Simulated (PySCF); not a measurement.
**SiHF2 (SMILES F[SiH]F) at 4 levels**

Wanted: a comparison of 4 runs (U-r2SCAN/STO-3G, UPBE/STO-3G, UPBE0/STO-3G, NEVPT2(3,3)/STO-3G) of SiHF2. 

The results are computed with PySCF 2.14.0.

2 further runs of the same task are left out: 2 set aside as unsound or not needed.

## (1) The molecule

SiHF2: 4 atoms, total charge 0, spin state doublet. SMILES: `F[SiH]F`. The Si2–F3 distance was set to 2.409 Å, away from the relaxed value. At this shape a bond of the SMILES string is far longer than usual.

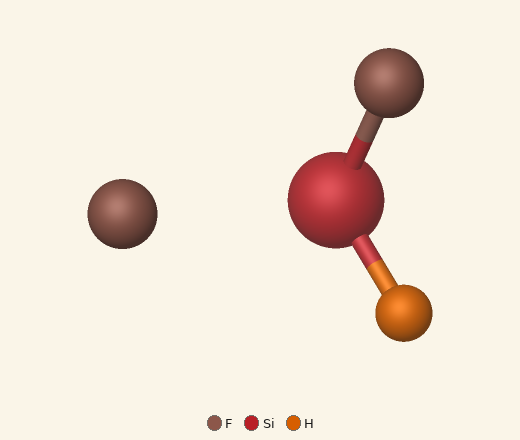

Viewed from a chosen angle; fluorine brown, silicon red, hydrogen orange.

## (2) A single-point energy at U-r2SCAN/STO-3G (run 1)

input.py

```python
from pyscf import gto, dft

mol = gto.M(
    atom=[
    ('F', (1.830000, 0.123432, -0.434434)),
    ('Si', (0.574990, -0.872438, -0.325244)),
    ('F', (-1.234200, 0.716240, -0.252780)),
    ('H', (0.638360, -1.555878, 0.939996)),
],
    spin=1,
    verbose=3,
    max_memory=1860,
    basis='sto-3g',
    charge=0,
)

myscf = dft.UKS(mol, xc='r2scan')
myscf.grids.level = 5
myscf.conv_tol = 1e-10
myscf.kernel()
if not myscf.converged:
    myscf = myscf.newton().run(myscf.mo_coeff, myscf.mo_occ)

e_tot = myscf.e_tot
print('Final energy', e_tot)
```

Launch:

```sh
$ OMP_NUM_THREADS=1 python input.py
```

Output:

```text
converged SCF energy = -483.308471907873  <S^2> = 0.78291762  2S+1 = 2.0326511
Final energy -483.30847190787273
```

Run time: 13 s. Hardware: 1 thread of Arm Neoverse V1, shared host; peak memory 0.22 GiB.

## (3) A single-point energy at UPBE/STO-3G (run 2)

input.py

```python
from pyscf import gto, dft

mol = gto.Mole()
mol.atom = [
    ('F', (1.830000, 0.123432, -0.434434)),
    ('Si', (0.574990, -0.872438, -0.325244)),
    ('F', (-1.234200, 0.716240, -0.252780)),
    ('H', (0.638360, -1.555878, 0.939996)),
]
mol.charge = 0
mol.verbose = 4
mol.basis = 'sto-3g'
mol.spin = 1
mol.max_memory = 1860
mol.build()

calc0 = dft.UKS(mol)
calc0.xc = 'pbe'
calc0.conv_tol = 1e-10
calc0.grids.level = 5
calc0.kernel()
if not calc0.converged:
    calc0 = calc0.newton().run(calc0.mo_coeff, calc0.mo_occ)

e_final = calc0.e_tot
print(f'total energy: {e_final:.8f} hartree')
```

Launch:

```sh
$ OMP_NUM_THREADS=1 python input.py
```

Output:

```text
PySCF version 2.14.0

[... 217 lines left out ...]
converged SCF energy = -483.028733466133  <S^2> = 0.76048202  2S+1 = 2.0104547
total energy: -483.02873347 hartree
```

Wall time 14 s (1 thread of Arm Neoverse V1, shared host); peak memory 0.21 GiB.

Run 3 isn't shown in full; the table further down has it.

## (4) A single-point energy at NEVPT2(3,3)/STO-3G (run 4)

job.py

```python
import numpy
from pyscf import gto, scf, mp, mcscf, mrpt

mol = gto.M(
    atom='''
F      1.830000     0.123432    -0.434434
Si     0.574990    -0.872438    -0.325244
F     -1.234200     0.716240    -0.252780
H      0.638360    -1.555878     0.939996
''',
    basis='sto-3g',
    charge=0,
    verbose=3,
    spin=1,
    max_memory=1860,
)

calc0 = scf.ROHF(mol)
calc0.conv_tol = 1e-10
calc0.kernel()
if not calc0.converged:
    calc0 = calc0.newton().run(calc0.mo_coeff, calc0.mo_occ)

pt = mp.MP2(scf.addons.convert_to_uhf(calc0)).run()
noons, natorbs = mcscf.addons.make_natural_orbitals(pt)
print('natural occupations', numpy.round(noons[:40], 4))
cas = mcscf.CASSCF(calc0, 3, 3)
cas.fix_spin_(ss=0.75)
cas.natorb = True
cas.kernel(natorbs)
e_pt2 = mrpt.NEVPT(cas).kernel()
etot = cas.e_tot + e_pt2
print('Final energy', etot)
```

Launch:

```sh
$ OMP_NUM_THREADS=1 python job.py
```

Output:

```text
converged SCF energy = -482.146169601218
E(UMP2) = -482.199287449835  E_corr = -0.0531178486170333
E(SCS-UMP2) = -482.202713685095  E_corr = -0.0565440838761581
natural occupations [2.     2.     2.     2.     2.     1.9999 1.9999 1.9998 1.9998 1.9996
 1.9996 1.9977 1.9913 1.988  1.9872 1.9801 1.0005 0.0213 0.021  0.0144]
CASSCF energy = -482.161738396804
CASCI E = -482.161738396804  E(CI) = -2.64493743072887  S^2 = 0.7500000
Sr    (-1)',   E = -0.00006751947983
Si    (+1)',   E = -0.00020464250991
Sijrs (0)  ,   E = -0.02018787728275
Sijr  (+1) ,   E = -0.00320060817333
Srsi  (-1) ,   E = -0.00060629063549
Srs   (-2) ,   E = -0.00004762649238
Sij   (+2) ,   E = -0.00149766606707
Sir   (0)' ,   E = -0.01427552249253
Nevpt2 Energy = -0.040087753133291
Final energy -482.201826149937
```

It took 1.3 s on 1 thread of Arm Neoverse V1, shared host; peak memory 0.12 GiB.

## (5) Overview of the runs

```csv
run,level,integration grid,active selection,energy (Eh),dipole moment (D) of the reference,HOMO energy (eV),LUMO energy (eV),wall time
1,U-r2SCAN/STO-3G,5,–,-483.308472,1.45,-1.84,-0.53,13 s
2,UPBE/STO-3G,5,–,-483.028733,1.35,-1.16,-0.64,14 s
3,UPBE0/STO-3G,5,–,-483.093703,1.35,-3.32,0.53,8.4 s
4,"NEVPT2(3,3)/STO-3G",–,mp2 natural orbitals,-482.201826,0.67,–,–,1.3 s
```

## (6) Results

| quantity | value |
| --- | --- |
| run 4: total energy | -482.20183 Eh |
| run 4: dipole moment (Hartree–Fock density) | 0.67 D |

Over runs 1, 2, 3 the dipole moment (its size) runs from 1.35 D (UPBE/STO-3G) to 1.45 D (U-r2SCAN/STO-3G). Totals of different functionals can't be ranked against each other. In runs 1, 2, 3, 4 the basis is minimal, so the values are rough. All runs together took 37 s, the longest 14 s.
